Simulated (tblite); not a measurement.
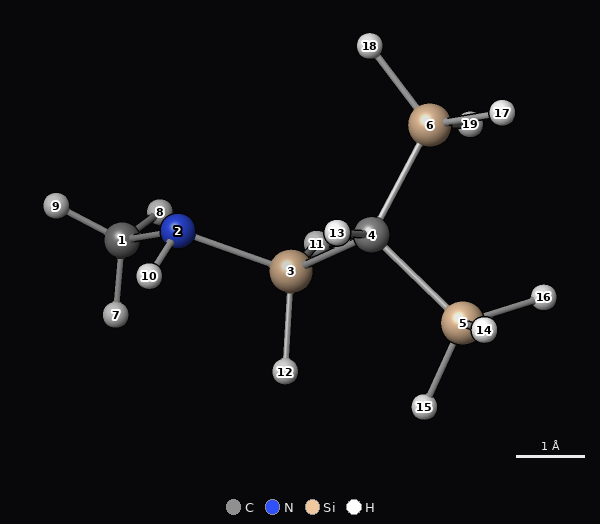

*The input geometry (ball-and-stick view, seen at a tilt; atoms are numbered from 1 in the order of the input).*

Geometry relaxation of C2H13NSi3 (part 1 of 4)

C2H13NSi3, computed with GFN2-xTB geometry optimisation, gas phase (tblite 0.8.0).

Input
```
{"job": {"kind": "relax", "xc": "GFN2-xTB", "basis": "xTB"}, "charge": 0, "multiplicity": 1}
C      3.202800     0.253900    -0.054400
N      1.888100     0.908200    -0.210600
Si     0.606800    -0.300200    -0.522900
C     -1.103800     0.391000    -0.293600
Si    -2.261000    -0.530400    -1.435400
Si    -1.770400     0.182200     1.431900
H      3.429100    -0.168400    -1.061500
H      3.107200    -0.586600     0.646900
H      3.979800     0.939100     0.305800
H      1.967200     1.464000    -1.085500
H      0.902800    -1.458300     0.301000
H      0.738200    -0.656700    -1.954200
H     -1.133400     1.443400    -0.604900
H     -3.225900     0.458300    -1.928300
H     -1.432400    -1.090100    -2.502000
H     -2.943400    -1.634000    -0.724400
H     -3.198100     0.550500     1.410600
H     -1.121000     1.045200     2.418700
H     -1.642500    -1.201900     1.901100
```

The first line tells a small driver script what to run in tblite; the rest is the geometry in Å.

Run on 1 CPU thread, shared host.

Launch command:
```bash
OMP_NUM_THREADS=1 python <driver script> task.json out
```

Output
```
step      E/eV     max force
  0    -517.01058    1.511
  1    -517.10750    0.726
  2    -517.16820    0.638
  3    -517.20246    0.708
  4    -517.27942    0.662
  5    -517.32773    0.783
  6    -517.36040    0.513
  7    -517.37471    0.273
  8    -517.38851    0.289
  9    -517.40103    0.281
 10    -517.41257    0.284
 11    -517.42250    0.224
 12    -517.43125    0.316
 13    -517.43936    0.317
 14    -517.44621    0.199
 15    -517.45262    0.302
 16    -517.45900    0.253
 17    -517.46652    0.200
 18    -517.47172    0.197
 19    -517.47919    0.245
 20    -517.48766    0.284
 21    -517.49825    0.321
 22    -517.50839    0.235
 23    -517.51594    0.180
 24    -517.52207    0.228
 25    -517.52877    0.208
 26    -517.53549    0.170
 27    -517.54042    0.161
 28    -517.54344    0.145
 29    -517.54623    0.136
 30    -517.55024    0.158
 31    -517.55545    0.168
 32    -517.56006    0.142
 33    -517.56294    0.166
 34    -517.56501    0.123
 35    -517.56697    0.150
 36    -517.56896    0.103
 37    -517.57156    0.098
 38    -517.57318    0.111
 39    -517.57497    0.107
 40    -517.57637    0.076
 41    -517.57754    0.074
 42    -517.57846    0.080
 43    -517.57940    0.084
 44    -517.58047    0.086
 45    -517.58182    0.102
 46    -517.58337    0.124
 47    -517.58482    0.122
 48    -517.58603    0.102
 49    -517.58723    0.078
 50    -517.58866    0.105
 51    -517.59039    0.153
 52    -517.59233    0.177
 53    -517.59437    0.151
 54    -517.59635    0.089
 55    -517.59794    0.122
 56    -517.59956    0.147
 57    -517.60103    0.125
 58    -517.60272    0.074
 59    -517.60365    0.067
 60    -517.60502    0.074
 61    -517.60577    0.062
 62    -517.60660    0.064
 63    -517.60779    0.087
 64    -517.60985    0.115
 65    -517.61229    0.122
 66    -517.61391    0.075
 67    -517.61356    0.159
 68    -517.61523    0.056
 69    -517.61565    0.052
 70    -517.61778    0.071
 71    -517.61884    0.076
 72    -517.61998    0.068
 73    -517.62064    0.062
 74    -517.62124    0.063
 75    -517.62181    0.061
 76    -517.62248    0.061
 77    -517.62318    0.053
 78    -517.62390    0.063
 79    -517.62463    0.058
 80    -517.62528    0.051
 81    -517.62574    0.045
 82    -517.62606    0.033
 83    -517.62630    0.034
 84    -517.62655    0.045
 85    -517.62683    0.041
 86    -517.62705    0.028
 87    -517.62722    0.029
 88    -517.62746    0.036
 89    -517.62777    0.050
 90    -517.62814    0.048
 91    -517.62847    0.048
 92    -517.62874    0.045
 93    -517.62901    0.037
 94    -517.62939    0.039
 95    -517.62989    0.047
 96    -517.63041    0.046
 97    -517.63079    0.047
 98    -517.63108    0.048
 99    -517.63134    0.045
100    -517.63168    0.050
101    -517.63207    0.055
102    -517.63249    0.055
103    -517.63286    0.038
104    -517.63318    0.036
105    -517.63347    0.041
106    -517.63378    0.038
107    -517.63413    0.040
108    -517.63455    0.042
109    -517.63503    0.047
110    -517.63543    0.046
111    -517.63571    0.038
112    -517.63592    0.028
113    -517.63617    0.032
114    -517.63650    0.038
115    -517.63686    0.040
116    -517.63713    0.032
117    -517.63729    0.030
118    -517.63740    0.030
119    -517.63752    0.023
120    -517.63773    0.026
121    -517.63795    0.034
122    -517.63818    0.040
123    -517.63835    0.030
124    -517.63846    0.020
125    -517.63854    0.019
126    -517.63862    0.023
127    -517.63874    0.028
128    -517.63887    0.024
129    -517.63900    0.022
130    -517.63910    0.022
131    -517.63918    0.024
132    -517.63926    0.022
133    -517.63936    0.028
134    -517.63948    0.032
135    -517.63964    0.034
136    -517.63984    0.046
137    -517.64009    0.046
138    -517.64035    0.039
139    -517.64056    0.050
140    -517.64075    0.037
141    -517.64099    0.039
142    -517.64128    0.052
143    -517.64163    0.045
144    -517.64191    0.042
145    -517.64212    0.043
146    -517.64239    0.044
147    -517.64287    0.052
148    -517.64333    0.058
149    -517.64372    0.041
150    -517.64395    0.031
151    -517.64408    0.028
152    -517.64419    0.029
153    -517.64430    0.018
154    -517.64440    0.020
155    -517.64444    0.015
156    -517.64448    0.014
157    -517.64452    0.015
158    -517.64455    0.014
159    -517.64457    0.011
160    -517.64459    0.010
```

Trajectory as extended XYZ (Å, eV, eV/Å), 42 of the 161 frames kept, from step=0 to step=160
```
19
Properties=species:S:1:pos:R:3:forces:R:3 step=0 energy=-517.01058
C     3.2028    0.2539   -0.0544   -0.5650  -0.3740  -0.6590
N     1.8881    0.9082   -0.2106   -0.1640  -0.6000  -0.8280
Si    0.6068   -0.3002   -0.5229    1.2860   0.7770  -0.1610
C    -1.1038    0.3910   -0.2936    0.0140   0.4890  -0.1910
Si   -2.2610   -0.5304   -1.4354   -0.5180  -0.3910  -0.3370
Si   -1.7704    0.1822    1.4319   -0.3280   0.3040   0.8950
H     3.4291   -0.1684   -1.0615    0.6140   0.1430   0.8060
H     3.1072   -0.5866    0.6469    0.1040   0.4010  -0.1720
H     3.9798    0.9391    0.3058   -0.3210  -0.0890  -0.2850
H     1.9672    1.4640   -1.0855   -0.1220  -0.0320   1.0630
H     0.9028   -1.4583    0.3010   -0.0670  -0.1780   0.1190
H     0.7382   -0.6567   -1.9542    0.1190  -0.2070   0.0610
H    -1.1334    1.4434   -0.6049    0.1210  -0.1720   0.2680
H    -3.2259    0.4583   -1.9283   -0.0710  -0.1710  -0.0920
H    -1.4324   -1.0901   -2.5020   -0.3220  -0.0690  -0.2230
H    -2.9434   -1.6340   -0.7244    0.0920   0.1850  -0.2420
H    -3.1981    0.5505    1.4106    0.0620  -0.0600   0.0620
H    -1.1210    1.0452    2.4187    0.0800   0.0340  -0.0060
H    -1.6425   -1.2019    1.9011   -0.0120   0.0090  -0.0790
19
Properties=species:S:1:pos:R:3:forces:R:3 step=4 energy=-517.27942
C     3.1818    0.2391   -0.0854    0.4540  -0.1690  -0.0800
N     1.9007    0.8508   -0.2456   -0.3320   0.2710  -0.0270
Si    0.6457   -0.2828   -0.5456   -0.4810  -0.3770  -0.0360
C    -1.0996    0.3900   -0.2882   -0.1690   0.0050   0.0650
Si   -2.2812   -0.5428   -1.4608    0.2120   0.2430   0.1290
Si   -1.7846    0.2095    1.4844    0.1930  -0.0080  -0.2640
H     3.5414   -0.1850   -1.0168    0.2240  -0.2540  -0.2770
H     3.1114   -0.5537    0.6384   -0.0390  -0.2880   0.2610
H     3.9215    0.9365    0.2613    0.3150   0.5450   0.2060
H     1.9564    1.5275   -0.9938    0.0030   0.3580   0.1880
H     0.8899   -1.4559    0.3023   -0.0340   0.0500  -0.0070
H     0.7612   -0.6963   -1.9520    0.0660  -0.2140  -0.1450
H    -1.1199    1.4491   -0.5723    0.0200  -0.1560   0.1110
H    -3.2497    0.4352   -1.9507   -0.1230  -0.0570  -0.1040
H    -1.4864   -1.1050   -2.5468   -0.1880  -0.0480  -0.2050
H    -2.9457   -1.6282   -0.7508   -0.0880  -0.0950  -0.0300
H    -3.2093    0.5480    1.4270   -0.0430   0.0420   0.1210
H    -1.0970    1.0691    2.4413    0.0330   0.0660   0.0650
H    -1.6461   -1.1958    1.8921   -0.0230   0.0860   0.0300
19
Properties=species:S:1:pos:R:3:forces:R:3 step=8 energy=-517.38851
C     3.2158    0.2287   -0.1024   -0.0220   0.1370   0.1150
N     1.8981    0.8172   -0.2780    0.2110  -0.1840  -0.0290
Si    0.6227   -0.3112   -0.5745    0.1640  -0.0180  -0.0760
C    -1.1132    0.3833   -0.2788    0.0890  -0.0740  -0.1010
Si   -2.2803   -0.5281   -1.4695   -0.1500  -0.0630  -0.0770
Si   -1.7747    0.2296    1.4947   -0.0240  -0.0290   0.0130
H     3.6430   -0.2261   -1.0118   -0.2200   0.1320   0.1330
H     3.1174   -0.5539    0.6531    0.1630   0.1470  -0.1180
H     3.9086    0.9949    0.2515   -0.0030  -0.0800   0.0370
H     1.9455    1.6206   -0.8924   -0.0370  -0.0380   0.1520
H     0.8748   -1.4523    0.3069   -0.0230  -0.0270   0.0300
H     0.7840   -0.7622   -1.9713   -0.0820  -0.1420  -0.0350
H    -1.1076    1.4408   -0.5369   -0.0180   0.0850  -0.0800
H    -3.2839    0.4082   -1.9819   -0.0310  -0.0010  -0.0150
H    -1.5600   -1.1177   -2.6057   -0.1160   0.0860   0.0040
H    -2.9561   -1.6315   -0.7790    0.0110   0.0270  -0.0330
H    -3.2137    0.5534    1.4608    0.1270   0.0600   0.1010
H    -1.0786    1.0920    2.4605   -0.0550  -0.0490  -0.1040
H    -1.6514   -1.1767    1.8926    0.0150   0.0290   0.0850
19
Properties=species:S:1:pos:R:3:forces:R:3 step=12 energy=-517.43125
C     3.2409    0.2493   -0.0909   -0.0640  -0.0700  -0.0320
N     1.9160    0.7782   -0.2984   -0.1970   0.2040   0.1390
Si    0.6391   -0.3361   -0.6042   -0.0560  -0.0480   0.0190
C    -1.1049    0.3717   -0.3013    0.0260   0.0020  -0.0630
Si   -2.3058   -0.5243   -1.4834    0.0240   0.0560   0.0160
Si   -1.7639    0.2279    1.4838    0.0800  -0.0380  -0.1060
H     3.6438   -0.2163   -0.9937    0.1780   0.1110  -0.1070
H     3.1613   -0.5356    0.6524    0.0940  -0.0420   0.1790
H     3.9195    1.0225    0.2666   -0.0110  -0.0150  -0.0360
H     1.9321    1.6539   -0.8037   -0.0270  -0.1020   0.0680
H     0.8630   -1.4578    0.3163    0.0160   0.0060  -0.0330
H     0.7732   -0.8334   -1.9928   -0.0500  -0.0570   0.0510
H    -1.1056    1.4401   -0.5408    0.0270  -0.1070  -0.1090
H    -3.3133    0.3990   -2.0014   -0.0820   0.0790   0.0250
H    -1.6227   -1.1030   -2.6395    0.0120   0.0280  -0.0790
H    -2.9635   -1.6329   -0.7969   -0.0520  -0.0430   0.0420
H    -3.1889    0.5750    1.5036   -0.0340   0.0640  -0.0020
H    -1.0807    1.0936    2.4445    0.0830   0.0460  -0.0300
H    -1.6497   -1.1626    1.9179    0.0320  -0.0740   0.0570
19
Properties=species:S:1:pos:R:3:forces:R:3 step=16 energy=-517.45900
C     3.2419    0.2533   -0.0837    0.0710   0.0400   0.0630
N     1.9008    0.7693   -0.2704    0.0980  -0.1900   0.1360
Si    0.6440   -0.3586   -0.6193   -0.0510   0.0060   0.0670
C    -1.0960    0.3582   -0.3300   -0.1330  -0.0680   0.0510
Si   -2.3266   -0.5169   -1.4955   -0.0670  -0.0530  -0.0620
Si   -1.7448    0.2193    1.4627   -0.0300   0.0320   0.0960
H     3.6710   -0.1788   -0.9968   -0.0700   0.0270   0.0350
H     3.2124   -0.5246    0.6793   -0.0390  -0.0020  -0.1060
H     3.9177    1.0337    0.2670   -0.0850   0.0890  -0.0090
H     1.9142    1.6618   -0.7367   -0.0690   0.0290  -0.0350
H     0.8600   -1.4635    0.3167    0.0390  -0.0660   0.0130
H     0.7541   -0.8937   -1.9946    0.0310   0.0140   0.0370
H    -1.0968    1.4224   -0.5736    0.0520  -0.0070  -0.0870
H    -3.3478    0.4095   -2.0040    0.0240  -0.0010   0.1050
H    -1.6635   -1.0828   -2.6757   -0.0150   0.0460  -0.0080
H    -2.9768   -1.6371   -0.8023    0.0160   0.0770  -0.0400
H    -3.1700    0.6022    1.5293    0.1120  -0.0290  -0.0850
H    -1.0634    1.1010    2.4197    0.0950  -0.0210  -0.1070
H    -1.6405   -1.1653    1.9457    0.0230   0.0770  -0.0640
19
Properties=species:S:1:pos:R:3:forces:R:3 step=20 energy=-517.48766
C     3.2522    0.2676   -0.0621   -0.1020   0.0450  -0.0580
N     1.8905    0.7410   -0.2070   -0.1540   0.1240  -0.2040
Si    0.6357   -0.3838   -0.6044    0.0480  -0.0790   0.0570
C    -1.1152    0.3322   -0.3525    0.1670   0.0310  -0.0520
Si   -2.3585   -0.5187   -1.5189    0.1010   0.0560   0.0530
Si   -1.7256    0.2163    1.4515    0.0770   0.0890  -0.0950
H     3.6645   -0.1256   -0.9974   -0.0040  -0.0500   0.0060
H     3.2581   -0.5241    0.6825    0.0310  -0.0480  -0.0360
H     3.9015    1.0724    0.2752   -0.0200   0.0800   0.0880
H     1.8750    1.6378   -0.6830   -0.0550  -0.1850   0.1290
H     0.8718   -1.4922    0.3204   -0.0020  -0.0870   0.0530
H     0.7396   -0.9377   -1.9776    0.0720   0.0940   0.0770
H    -1.0768    1.3896   -0.6385   -0.0460  -0.0750   0.0960
H    -3.3771    0.4314   -1.9689   -0.0540   0.0370   0.0270
H    -1.6957   -1.0458   -2.7118   -0.0250  -0.0030  -0.0680
H    -2.9909   -1.6270   -0.8113   -0.0690  -0.0940  -0.0120
H    -3.1278    0.6250    1.5237   -0.1490   0.0120  -0.0380
H    -1.0097    1.1048    2.3609    0.1680   0.0730   0.0260
H    -1.6215   -1.1539    1.9571    0.0150  -0.0200  -0.0480
19
Properties=species:S:1:pos:R:3:forces:R:3 step=23 energy=-517.51594
C     3.2555    0.2939   -0.0492   -0.0540  -0.0560  -0.0240
N     1.8715    0.6946   -0.1749   -0.0830  -0.0180  -0.0420
Si    0.6358   -0.4366   -0.5855    0.0030  -0.1000  -0.0100
C    -1.1122    0.2978   -0.3802    0.0880   0.0130  -0.0040
Si   -2.3862   -0.5144   -1.5464    0.0490   0.0140   0.1100
Si   -1.6939    0.2384    1.4376    0.0330   0.0580  -0.0740
H     3.6865   -0.0821   -0.9813   -0.0230   0.0700  -0.1520
H     3.3166   -0.5186    0.6691    0.0120   0.0160   0.1340
H     3.8563    1.1378    0.2892   -0.0110  -0.0720   0.0940
H     1.8118    1.6187   -0.5674   -0.1090   0.1260  -0.0690
H     0.8793   -1.5414    0.3362   -0.0190  -0.1290   0.1090
H     0.7471   -0.9920   -1.9491    0.0830   0.0430  -0.0620
H    -1.0561    1.3468   -0.6848    0.0000   0.0300   0.0860
H    -3.4281    0.4505   -1.9303    0.0580  -0.0170   0.0410
H    -1.7657   -1.0061   -2.7831   -0.0390   0.0300   0.0430
H    -3.0201   -1.6279   -0.8385   -0.0050  -0.0580  -0.0710
H    -3.1016    0.6525    1.5186    0.0180   0.0250   0.0010
H    -0.9078    1.1295    2.3016   -0.0050  -0.0330  -0.0690
H    -1.5985   -1.1322    1.9563    0.0060   0.0580  -0.0400
19
Properties=species:S:1:pos:R:3:forces:R:3 step=27 energy=-517.54042
C     3.2407    0.3034   -0.0437   -0.0080   0.0270   0.0030
N     1.8445    0.6730   -0.1596    0.0470  -0.0170   0.0860
Si    0.6403   -0.4917   -0.5623    0.0140  -0.0020  -0.0460
C    -1.0918    0.2807   -0.3954   -0.0430  -0.0070   0.0290
Si   -2.3900   -0.5128   -1.5383   -0.0320  -0.0250  -0.0230
Si   -1.6716    0.2606    1.4133   -0.0310  -0.0350   0.0630
H     3.6662   -0.0329   -0.9992   -0.0100   0.0640   0.0880
H     3.3438   -0.5126    0.6746   -0.1060   0.0540  -0.1080
H     3.8232    1.1520    0.3219   -0.0460  -0.0590  -0.0400
H     1.7461    1.6048   -0.5348   -0.0300  -0.0420  -0.0020
H     0.8819   -1.6026    0.3680   -0.0560   0.0380  -0.0490
H     0.7736   -0.9960   -1.9410    0.0650  -0.0810  -0.0620
H    -1.0412    1.3290   -0.6992    0.1260   0.0270   0.0000
H    -3.4350    0.4644   -1.8834    0.0600  -0.0120   0.0490
H    -1.8003   -0.9716   -2.8022   -0.0120   0.0160   0.0460
H    -3.0365   -1.6429   -0.8673    0.0410  -0.0370  -0.0370
H    -3.0805    0.6730    1.5015    0.0690   0.0600   0.0160
H    -0.8416    1.1368    2.2458   -0.0410   0.0230  -0.0150
H    -1.5816   -1.1054    1.9394   -0.0090   0.0090   0.0040
```

Time and hardware: the GFN2-xTB geometry optimisation behind this (19 atoms in its input) took 6.8 s of wall time on one thread of Intel Xeon at 2.5 GHz, with a peak memory of 0.18 GiB. The machine was shared with other jobs.
